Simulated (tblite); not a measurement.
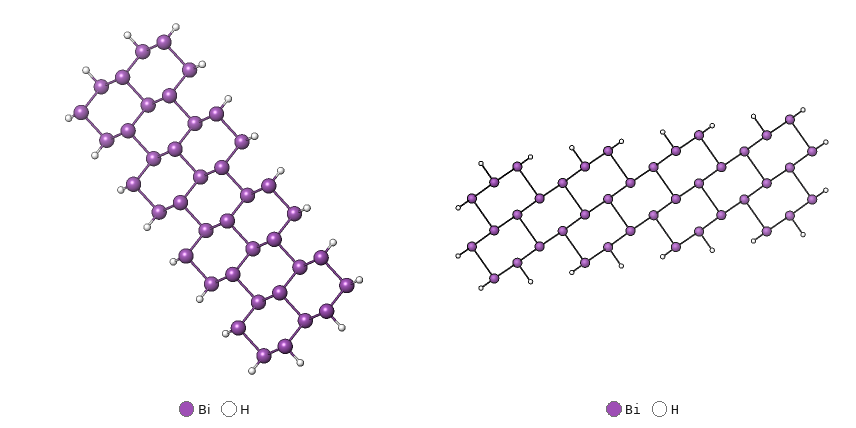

Two views of one molecule.

Geometry: a distorted geometry made from a computed force field structure, not a minimum.

Identify the structure.

It has 60 atoms: 40 bismuth and 20 hydrogen (Bi₄₀H₂₀). SMILES: `[BiH]1[BiH][Bi]2[BiH][BiH][BiH][Bi]3[Bi]4[BiH][BiH][Bi]5[Bi]6[BiH][BiH][Bi]7[Bi]8[BiH][BiH][BiH][Bi]9[BiH][BiH][BiH][Bi]([Bi]%10[BiH][BiH][Bi]([Bi]%11[BiH][BiH][Bi]([Bi]([BiH]1)[Bi]23)[Bi]4[Bi]%115)[Bi]6[Bi]%107)[Bi]98`.

Timing: the GFN2-xTB geometry optimisation behind this (60 atoms in its input) needed 5.7 s of wall time on 8 threads of Arm Neoverse N1, with a peak memory of 0.16 GiB. The host was shared with other jobs, which can slow a run.
